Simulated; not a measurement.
Cs: geometry relaxation

System: Cs (Im-3m, 1 atom in the cell).
Method: DFT, PBE, PAW with the program's default frozen-core files, scalar-relativistic, no spin polarisation.

The structure was built on a prototype by a generator; it need not be a known phase. It belongs to a series of runs on one base structure; here: bulk cell relaxed.

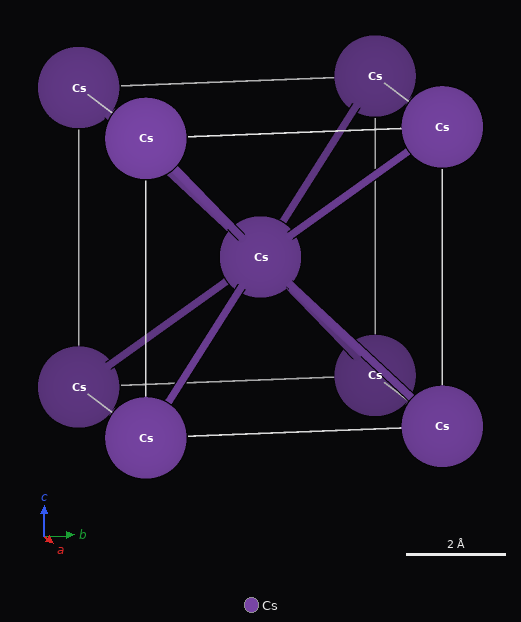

**Figure 1.** The structure as given in the input (ball-and-stick view of the cell 2 times as large as that of the calculation, set on its symmetry axes, seen slightly off an axis). An atom can appear more than once, as a periodic image. Near neighbours in the periodic cell (some may lie outside the picture): Cs has 8 Cs at 5.33 Å.

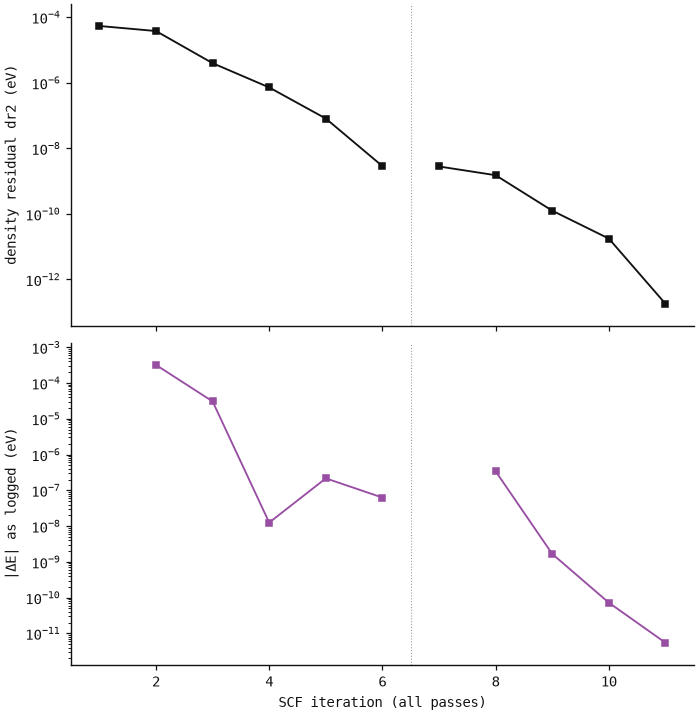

**Figure 2.** Convergence of the self-consistent field: density residual dr2 and size of the energy change against the SCF iteration. The dotted lines part the SCF passes of the relaxation: geometry steps, rejected trials and re-solves on a re-selected basis. The passes take 6 and 5 iterations.

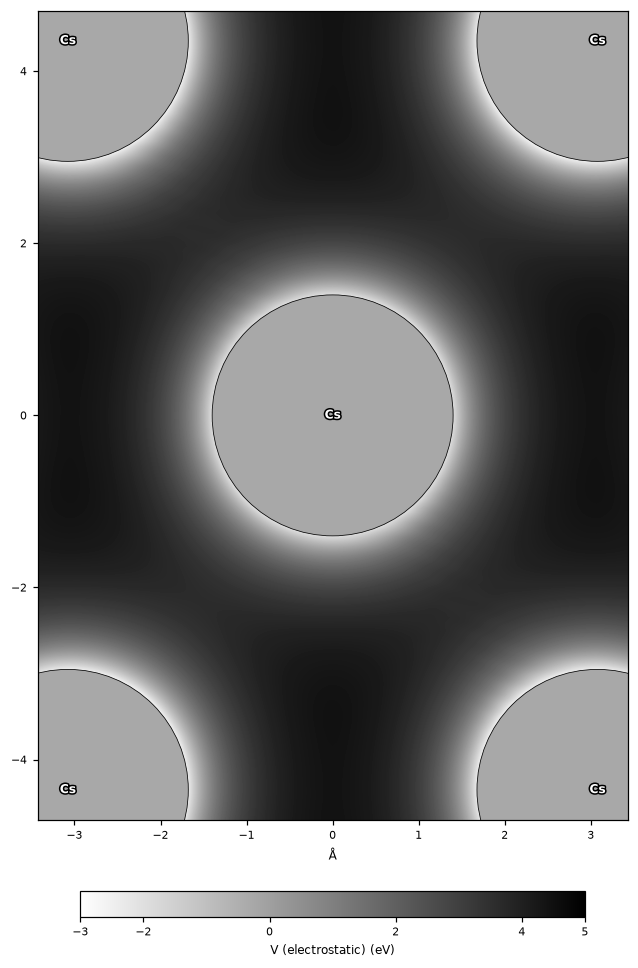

**Figure 3.** Electrostatic potential (local pseudopotential plus Hartree) felt by an electron on the (011̄) plane of the conventional cell. Grey discs, where drawn, cover atomic cores. Atoms in the plane: Cs. Outside the cores the potential energy rises away from the atoms and is highest about 3.2 Å from the nearest atoms; outside the discs it spans about 7 eV, and its zero is arbitrary. Core electrons are frozen (PAW), so the fields are smoothed inside the atomic spheres.

The input and output of the run follow.

### Input file
```yaml
crystal:
  lattice:
    - [-3.0771560441, 3.0771560441, 3.0771560441]
    - [3.0771560441, -3.0771560441, 3.0771560441]
    - [3.0771560441, 3.0771560441, -3.0771560441]
  atoms:
    - { symbol: Cs, position: [0.0, 0.0, 0.0] }
kpoints:
  mp_grid: { grid: [10, 10, 10] }
scf:
  occupations: { method: fermi_dirac, width: 0.08 }
hamiltonian:
  xc: pbe
  pseudopotentials: { kind: paw }
output:
  forces: true
  stress: true
  write_density: true
  write_potential: true
  elf: true
  volumetric_format: npy
relax:
  f_tol: 0.005
  max_steps: 40
  cell: {}
```

Launch command:
```bash
dft run input.yaml --threads 2 --pin off --max-ram 4096MiB --backend cpu --events-out ev --progress --plain --runs-dir out
```

### What the program printed
```
Engine: dft, aarch64-unknown-linux-gnu
Pseudopotentials: kind: paw
Pseudopotential: Cs, paw, valence charge 9, recommended cutoff 420 eV (normal), Cs.paw
Functional definition: PBE
  parameter kappa = 0.804
  parameter beta = 0.06672455060314922
  exchange = pbe_x(kappa = kappa, mu = beta*pi^2/3)
  correlation = pbe_c(beta = beta)
Crystal: 1 atoms, lattice volume = 116.549 Å³
Basis set: ecut = 420 eV, 2243 PW (Γ), exchange–correlation on 72×72×72 points (8 copies of the dense FFT grid, shifted against one another)
Bands: 9, of which v1, the nominal top of the filled ones, is band 5 counted from 1 (4 counted from 0)
Symmetry: 48 space group operations
Space group: Im-3m (ITA 229), of the structure as read, at distance tolerance 4.9e-5 Å
k-points: 47 of 1000
Non-local potential: Cs, projectors of the file, l = 0: 3, l = 1: 2, l = 2: 2, l = 3: 2
PAW form: soft (Blöchl's): semilocal exchange-correlation on the pseudo side does not see the compensation charge
PAW one-centre angular grid: Cs, 194 points (default); XC on 64 Gauss nodes
Initial density: superposition of atomic densities (neutral atoms: chi_scale 0, normalization atom), corrected by the library's trained network
Initial wavefunctions: pseudopotential atomic-orbital guess
Functional: x = pbe(κ = 0.804, μ = 0.2195149727645171), c = pbe(β = 0.06672455060314922)
SCF iter   1: F=—  HF=-5670.776245 eV  |F-HF|=—  |Δ(HF+E_count)|=         —  Δρ=2.56e-4  dr2=5.38e-5  ethr=1.77e-3  ⟨swp⟩=6.0  Hψ=3531  notcnv=0
preconditioner: auto → Kerker (q_TF=auto, 1.780 Å⁻¹)  [metal: Δε(μ)=0.053 eV  Ē_g=2.683 eV  σ=0.080 eV  W_gap=0.16  n_scr=12 (ndim 8)  ℏωp=3.4 eV  f_vac=0.000  D(μ)=1.42/eV (n_scr^D=12)]
SCF iter   2: F=—  HF=-5670.776565 eV  |F-HF|=—  |Δ(HF+E_count)|=   3.20e-4  Δρ=1.55e-4  dr2=3.77e-5  ethr=5.98e-7  ⟨swp⟩=3.2  Hψ=1163  notcnv=0
SCF iter   3: F=—  HF=-5670.776595 eV  |F-HF|=—  |Δ(HF+E_count)|=   3.06e-5  Δρ=3.87e-5  dr2=3.95e-6  ethr=4.19e-7  ⟨swp⟩=2.6  Hψ=659  notcnv=0
SCF iter   4: F=—  HF=-5670.776595 eV  |F-HF|=—  |Δ(HF+E_count)|=   1.25e-8  Δρ=1.36e-5  dr2=7.18e-7  ethr=4.39e-8  ⟨swp⟩=1.0  Hψ=423  notcnv=0
iter 5 did not close the SCF: its close was put off for the readings that it lacked (scf_convergence_deferred on its scf_iter line)
SCF iter   5: F=-5670.776596 eV  HF=-5670.776595 eV  |F-HF|=5.40e-8  |Δ(HF+E_count)|=   2.16e-7  Δρ=7.29e-6  dr2=8.08e-8  ethr=7.98e-9  ⟨swp⟩=2.4  Hψ=591  notcnv=0
SCF iter   6: F=-5670.776596 eV  HF=-5670.776596 eV  |F-HF|=2.99e-9  |Δ(HF+E_count)|=   6.26e-8  Δρ=1.92e-6  dr2=2.86e-9  ethr=8.97e-10  ⟨swp⟩=5.4  Hψ=2168  notcnv=0
SCF 1 converged in 6 iterations: F = -5670.776596 eV  dr2 = 2.86e-9
  greatest PAW one-centre occupation: 0.930 electrons in one spin orbital (limit 2), on the Cs atom at site 0 (counted from 0), in its partial waves of l = 0
relax step   1: F+E_penalty+E_count = -5670.77659553 eV  Δ(F+E_penalty+E_count) = +0.000e0 eV  max|allowed force component| = 0.000e0 eV/Å  Δτ_max = 0.0000 Å  P = +0.006 GPa  Ω = 116.549 Å³  (6 SCF iters, dr2 threshold 1.00e-7 eV, accepted)
Initial density: handed on by an earlier stage of this run
Initial wavefunctions: pseudopotential atomic-orbital guess (no wavefunctions were taken with the density)
iter 1 solved again at ethr=2.84e-8 eV; its pass at ethr=3.10e-3 eV (dr2=2.55e-6 eV) is discarded
SCF iter   1: F=—  HF=-5670.776596 eV  |F-HF|=—  |Δ(HF+E_count)|=         —  Δρ=1.91e-6  dr2=2.79e-9  ethr=2.84e-8  ⟨swp⟩=3.6  Hψ=5049  notcnv=0
preconditioner: auto → Kerker (q_TF=auto, 1.780 Å⁻¹)  [metal: Δε(μ)=0.052 eV  Ē_g=2.686 eV  σ=0.080 eV  W_gap=0.16  n_scr=12 (ndim 8)  ℏωp=3.4 eV  f_vac=0.000  D(μ)=1.42/eV (n_scr^D=12)]
SCF iter   2: F=—  HF=-5670.776596 eV  |F-HF|=—  |Δ(HF+E_count)|=   3.40e-7  Δρ=1.14e-6  dr2=1.51e-9  ethr=3.10e-11  ⟨swp⟩=2.3  Hψ=642  notcnv=0
SCF iter   3: F=—  HF=-5670.776596 eV  |F-HF|=—  |Δ(HF+E_count)|=   1.66e-9  Δρ=2.27e-7  dr2=1.25e-10  ethr=1.68e-11  ⟨swp⟩=2.6  Hψ=635  notcnv=0
SCF iter   4: F=—  HF=-5670.776596 eV  |F-HF|=—  |Δ(HF+E_count)|=  7.19e-11  Δρ=1.17e-7  dr2=1.76e-11  ethr=1.39e-12  ⟨swp⟩=2.5  Hψ=584  notcnv=0
SCF iter   5: F=-5670.776596 eV  HF=-5670.776596 eV  |F-HF|=0.00e0  |Δ(HF+E_count)|=  5.46e-12  Δρ=1.35e-8  dr2=1.81e-13  ethr=1.00e-12  ⟨swp⟩=5.6  Hψ=1671  notcnv=0
SCF 2 converged in 5 iterations: F = -5670.776596 eV  dr2 = 1.81e-13
relax step   2: F+E_penalty+E_count = -5670.77659553 eV  Δ(F+E_penalty+E_count) = -5.011e-10 eV  max|allowed force component| = 0.000e0 eV/Å  Δτ_max = 0.0000 Å  P = +0.006 GPa  Ω = 116.549 Å³  stress off target by 6.09e-3 GPa  SCF on the basis re-selected at this cell (its energy is not comparable with the rows above)  (5 SCF iters)
basis re-selected at this cell: Δ(F+E_penalty+E_count) = -5.011e-10 eV, ΔP = -0.000 GPa vs the last step (what re-selecting the basis moved, of the pressure what is left beyond the Pulay correction that the steps carried, after the strain that the cell walked since its last selection, with what the two solves' SCF thresholds leave and, on support functions, any second-order correction that the steps lacked; it is no measure of the basis error at this ecutwfc). This SCF's stress stands 6.09e-3 GPa from its target on what of the cell is left free (relax.cell.stress_tol is 5.00e-2 GPa) and its largest allowed force component is 0.00e0 eV/Å (relax.f_tol is 5.00e-3 eV/Å): within both
SCF converged after 5 iterations
Free energy (F): -5670.776596 eV
Harris-Foulkes:  -5670.776596 eV  (|F-HF|=0.00e0)
Internal energy: -5670.748112 eV  (E = F + TS)
E sigma→0 (E₀):  -5670.762354 eV
Entropy (-TS):   -0.028484 eV (-28.484 meV/atom)
Fermi energy:    2.170072 eV
--- Per-component energies (eV) ---
  E_band       = -92.705777
  E_kinetic    = 140.728370
  E_local      = -396.129533  (includes V_loc(G=0)·N_el)
  E_nonlocal   = 30.214262
  E_hartree    = 138.905209
  E_xc         = -172.853795
  E_vxc        = -124.511121  (∫ρ·V_xc dr)
  E_paw        = -5066.757071  (= ΣΔE_a)
  E_vpaw       = -20.818165  (= ΣTr[D̂ρ^β])
  E_aug_tail   = -0.000001  (compensation charges beyond the density's cutoff)
  E_ewald      = -344.855552
  E_smearing   = -0.028484  (= −TS)
  E_closure    = 0.000000  (closes the sum)
  Σ components = -5670.776596   (vs F -5670.776596, Δ=0.00e0)
--- Forces (eV/Å), atoms counted from 1 ---
  atom   1  Cs    -0.00000000     0.00000000    -0.00000000
  max |Σ_I F_I| component: 8.01e-32 eV/Å
--- Stress (GPa, compression-positive) ---
        0.006086       0.000000      -0.000000
       -0.000000       0.006086       0.000000
       -0.000000       0.000000       0.006086
  P = ⅓ Tr σ = 0.0061 GPa (0.061 kbar)
--- Band table (eV; the first three rows and the last of 47) ---
  k-point 0: bands = ["-21.6886", "-8.4359", "-8.4359", "-8.4359", "0.5080", "4.6559", "4.6559", "4.6559", "5.5042"]
  k-point 1: bands = ["-21.6880", "-8.4488", "-8.4401", "-8.4359", "0.6170", "4.5371", "4.5458", "4.7635", "5.3331"]
  k-point 2: bands = ["-21.6865", "-8.4823", "-8.4511", "-8.4359", "0.9288", "4.1421", "4.2840", "5.0818", "5.2962"]
  k-point 46: bands = ["-21.6774", "-8.5295", "-8.5295", "-8.5295", "2.8318", "2.8318", "5.1323", "5.1323", "5.1323"]
--- Relaxed structure (1 steps of the walk, 1 accepted, 1 SCFs on fresh bases) ---
  F+E_penalty+E_count = -5670.77659553 eV   max|allowed force component| = 0.000e0 eV/Å   (the final SCF, on the basis selected at the relaxed cell)
  cell:  # Å, volume = 116.5490 Å³
    - [-3.0771560441, 3.0771560441, 3.0771560441]
    - [3.0771560441, -3.0771560441, 3.0771560441]
    - [3.0771560441, 3.0771560441, -3.0771560441]
  atoms:
    - { symbol: Cs, position: [0.0, 0.0, 0.0] }
```

### File rho_z.tsv
```
# z_ang	rho[e/angstrom^3]
# format = dft-planar-average/11
# lattice	-3.077156044	3.077156044	3.077156044
# lattice	3.077156044	-3.077156044	3.077156044
# lattice	3.077156044	3.077156044	-3.077156044
# sites	1
# site	55	0.000000000	0.000000000	0.000000000
0.000000	1.688965e-1
0.148050	1.689451e-1
0.296099	1.683428e-1
0.444149	1.650402e-1
0.592199	1.564996e-1
0.740249	1.411894e-1
0.888298	1.199122e-1
1.036348	9.576390e-2
1.184398	7.259640e-2
1.332448	5.323804e-2
1.480497	3.871007e-2
1.628547	2.859289e-2
1.776597	2.186726e-2
1.924647	1.752427e-2
2.072696	1.478196e-2
2.220746	1.309658e-2
2.368796	1.210911e-2
2.516846	1.159636e-2
2.664895	1.143820e-2
2.812945	1.159636e-2
2.960995	1.210911e-2
3.109045	1.309658e-2
3.257094	1.478196e-2
3.405144	1.752427e-2
3.553194	2.186726e-2
3.701243	2.859289e-2
3.849293	3.871007e-2
3.997343	5.323804e-2
4.145393	7.259640e-2
4.293442	9.576390e-2
4.441492	1.199122e-1
4.589542	1.411894e-1
4.737592	1.564996e-1
4.885641	1.650402e-1
5.033691	1.683428e-1
5.181741	1.689451e-1
```

### File v_z.tsv
```
# z_ang	v_es[eV]	v_tot[eV]
# format = dft-planar-average/11
# xc	pbe
# density_cutoff_ev	1680
# datasets	Cs=:simpson_from_first_knot:soft
# lattice	-3.077156044	3.077156044	3.077156044
# lattice	3.077156044	-3.077156044	3.077156044
# lattice	3.077156044	3.077156044	-3.077156044
# sites	1
# site	55	0.000000000	0.000000000	0.000000000
0.000000	-1.482931e0	-8.794346e0
0.148050	-1.439062e0	-8.711209e0
0.296099	-1.307116e0	-8.461660e0
0.444149	-1.083069e0	-8.044906e0
0.592199	-7.563843e-1	-7.461177e0
0.740249	-3.103675e-1	-6.713680e0
0.888298	2.638361e-1	-5.818377e0
1.036348	9.439126e-1	-4.815909e0
1.184398	1.654885e0	-3.786315e0
1.332448	2.286106e0	-2.844452e0
1.480497	2.759910e0	-2.083452e0
1.628547	3.097674e0	-1.497768e0
1.776597	3.354953e0	-1.037213e0
1.924647	3.553672e0	-6.792133e-1
2.072696	3.705905e0	-4.079744e-1
2.220746	3.818608e0	-2.116838e-1
2.368796	3.896718e0	-8.150127e-2
2.516846	3.942528e0	-8.959183e-3
2.664895	3.957769e0	1.437112e-2
2.812945	3.942528e0	-8.959183e-3
2.960995	3.896718e0	-8.150127e-2
3.109045	3.818608e0	-2.116838e-1
3.257094	3.705905e0	-4.079744e-1
3.405144	3.553672e0	-6.792133e-1
3.553194	3.354953e0	-1.037213e0
3.701243	3.097674e0	-1.497768e0
3.849293	2.759910e0	-2.083452e0
3.997343	2.286106e0	-2.844452e0
4.145393	1.654885e0	-3.786315e0
4.293442	9.439126e-1	-4.815909e0
4.441492	2.638361e-1	-5.818377e0
4.589542	-3.103675e-1	-6.713680e0
4.737592	-7.563843e-1	-7.461177e0
4.885641	-1.083069e0	-8.044906e0
5.033691	-1.307116e0	-8.461660e0
5.181741	-1.439062e0	-8.711209e0
```

### Trajectory as extended XYZ (Å, eV, eV/Å), 2 frames, from step=1 to step=2
```
1
Lattice="-3.0772 3.0772 3.0772 3.0772 -3.0772 3.0772 3.0772 3.0772 -3.0772" Properties=species:S:1:pos:R:3:forces:R:3 step=1 energy=-5670.77660 pressure_GPa=0.01
Cs    0.0000    0.0000    0.0000    0.0000   0.0000   0.0000
1
Lattice="-3.0772 3.0772 3.0772 3.0772 -3.0772 3.0772 3.0772 3.0772 -3.0772" Properties=species:S:1:pos:R:3:forces:R:3 step=2 energy=-5670.77660 pressure_GPa=0.01
Cs    0.0000    0.0000    0.0000    0.0000   0.0000   0.0000
```

### Summary

```json
{"quantity": "outcome", "value": "converged"}
{"quantity": "space group (tolerance 0.01 Å)", "value": "Im-3m (229)"}
{"quantity": "electrons treated", "value": "9"}
{"quantity": "free energy", "value": "−5670.7766 eV"}
{"quantity": "Fermi energy", "value": "2.170 eV"}
{"quantity": "pressure", "value": "0.01 GPa"}
{"quantity": "final volume", "value": "116.55 Å³"}
{"quantity": "largest force (length of the vector) at the end", "value": "under 0.001 eV/Å"}
{"quantity": "final cell", "value": "a = 5.330 Å, b = 5.330 Å, c = 5.330 Å, α = 109.47°, β = 109.47°, γ = 109.47°"}
{"quantity": "hardware", "value": "2 threads of Arm Neoverse V2, 24 GiB of memory available, shared host"}
{"quantity": "wall time", "value": "2.9 s (CPU time 5.6 s)"}
{"quantity": "peak memory", "value": "0.38 GiB"}
```
